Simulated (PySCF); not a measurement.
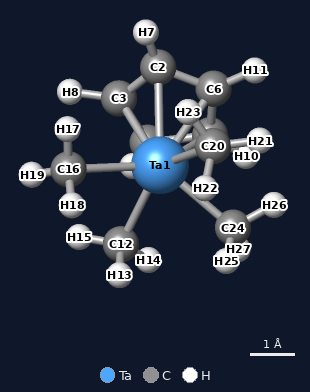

This is the input geometry for a relaxation of C9H17Ta. The picture is a ball-and-stick view, seen at a tilt.

The start comes from GFN1-xTB. Its atoms were then displaced at random by about 0.03 Å.

Method: PBE0-D3(BJ)/def2-SVP geometry optimisation, gas phase in PySCF.

```xyz
27

Ta   -0.1366    0.1232   -0.1889
C    -0.9378    0.7843    1.9164
C     0.3950    1.1118    1.8262
C     1.2686   -0.0803    1.7124
C     0.2271   -1.1703    1.6708
C    -1.0679   -0.5892    1.8278
H    -1.7007    1.5000    2.0605
H     0.9293    2.1226    1.9511
H     2.2392   -0.1775    1.7905
H     0.4744   -2.2102    1.7292
H    -2.0063   -1.1688    1.9506
C     1.9560   -0.0014   -0.9630
H     1.7549    0.0269   -2.0986
H     2.4000   -0.9073   -0.6615
H     2.5377    0.8126   -0.6843
C     0.2807    2.1932   -1.0150
H    -0.6190    2.7057   -0.7130
H     0.2215    2.0328   -2.1040
H     1.1400    2.7343   -0.7787
C    -2.2218   -0.2736   -1.0243
H    -2.7829   -1.1771   -0.8413
H    -1.9895   -0.2886   -2.1493
H    -2.6692    0.6249   -0.7490
C     0.0113   -1.9194   -1.0156
H     0.0322   -1.8605   -2.0724
H    -0.8331   -2.5137   -0.6716
H     0.9444   -2.4802   -0.6843
```

Q: Where does the relaxation end?

A: The atom that moves furthest after the best rigid fit is H21 (0.34 Å). By element the largest moves are H 0.34 Å, C 0.34 Å, Ta 0.21 Å. Among the contacts that change: Ta1–C3 2.307 → 2.477 Å, Ta1–C2 2.348 → 2.504 Å, Ta1–C6 2.333 → 2.487 Å, Ta1–C5 2.294 → 2.449 Å. Among the angles between lasting bonds that change: Ta1–C20–H23 98.4° → 112.5°, Ta1–C4–H9 131.3° → 117.6°, Ta1–C16–H17 100.3° → 112.5°. After 18 geometry steps the energy has fallen by 192.4 kJ/mol.

Final geometry:

```xyz
27

Ta    0.0185   -0.0227   -0.1999
C    -0.9361    0.8032    1.9621
C     0.4436    1.1187    1.9570
C     1.1723   -0.0983    1.9523
C     0.2357   -1.1669    1.9544
C    -1.0656   -0.6054    1.9618
H    -1.7543    1.5213    1.9342
H     0.8722    2.1194    1.9369
H     2.2566   -0.1969    1.9398
H     0.4748   -2.2289    1.9393
H    -2.0019   -1.1608    1.9362
C     2.0325   -0.0021   -1.0843
H     1.9526   -0.0144   -2.1853
H     2.6195   -0.8881   -0.7875
H     2.6083    0.8950   -0.8019
C     0.0023    2.0067   -1.0555
H    -0.8854    2.5859   -0.7517
H    -0.0132    1.9252   -2.1566
H     0.8968    2.5895   -0.7795
C    -2.0116   -0.0083   -1.0542
H    -2.5928   -0.9001   -0.7660
H    -1.9384   -0.0005   -2.1557
H    -2.5893    0.8813   -0.7533
C     0.0119   -2.0306   -1.0969
H     0.0059   -1.9374   -2.1971
H    -0.8752   -2.6184   -0.8075
H     0.9079   -2.6120   -0.8208
```

The end point in the same view:

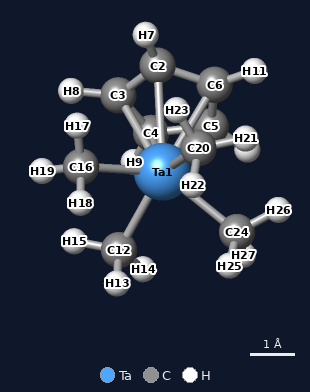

Timing: the PBE0-D3(BJ)/def2-SVP geometry optimisation behind this (27 atoms in its input) took 6.4 min (wall time) on 2 threads of Intel Xeon 6975P-C, with a peak memory of 1.5 GiB. The host was shared with other jobs, which can slow a run.
